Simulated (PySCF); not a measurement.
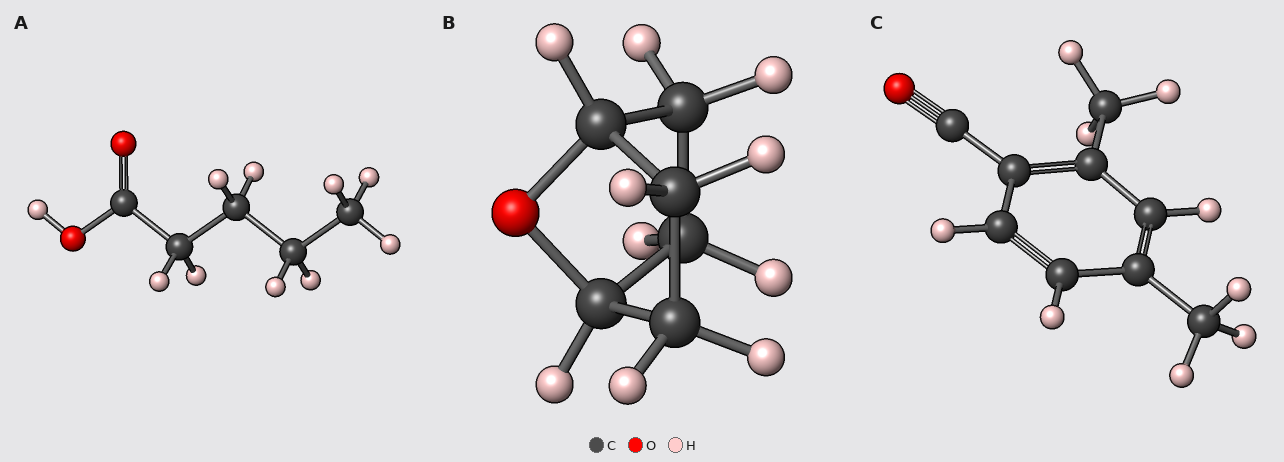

(Drawn from a calculation with PySCF.)

Question: Which panel belongs to which SMILES?
(1) C1C[C@H]2CC[C@@H]1O2
(2) CCCCC(=O)O
(3) Cc1ccc(C#[O+])c(C)c1

Answer: A is (2), B is (1), C is (3).

Run times: 3 timed runs behind this (inputs of 17 to 19 atoms) needed 17 to 56 s of wall time each, on one thread (processor not recorded).
